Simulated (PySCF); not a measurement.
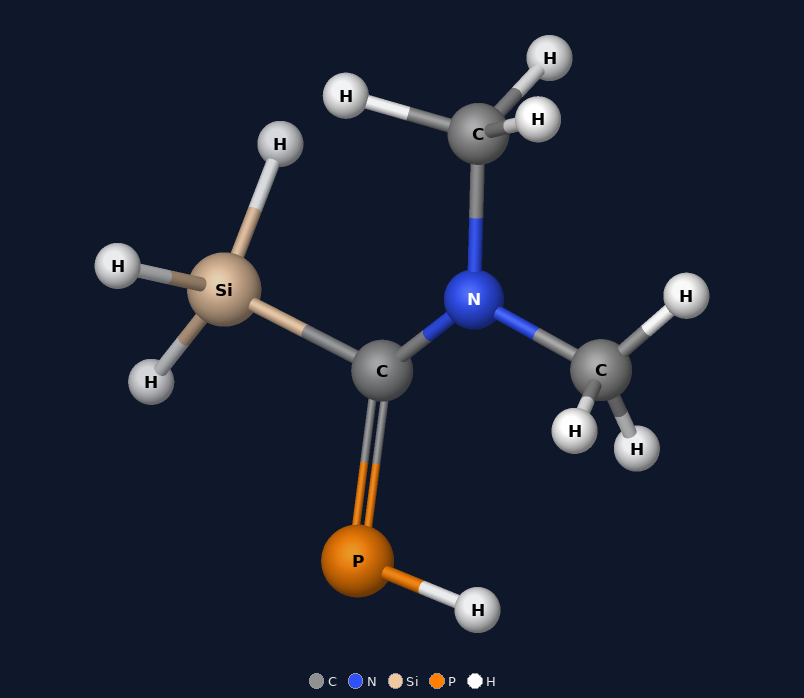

Geometry: a distorted geometry made from a computed GFN2-xTB structure, not a minimum. Properties computed with ωB97X-D/def2-SVPD, gas phase (PySCF 2.14.0). Excitations: vertical, linear response.

What does the calculation give?

The species is C3H10NPSi (`[H]/P=C(/[SiH3])N(C)C`).
- dipole moment: 3.95 D
- HOMO energy (Kohn–Sham orbital): −7.36 eV
- LUMO energy (Kohn–Sham orbital): 0.52 eV
- HOMO–LUMO gap: 7.88 eV
- mean static polarisability: 111.0 bohr³
- lowest vertical singlet excitation: 3.99 eV
- its oscillator strength: 0.177

The TDDFT wB97X-D/def2-SVPD run behind this (16 atoms in its input) took 84 s of wall time on one thread (processor not recorded).
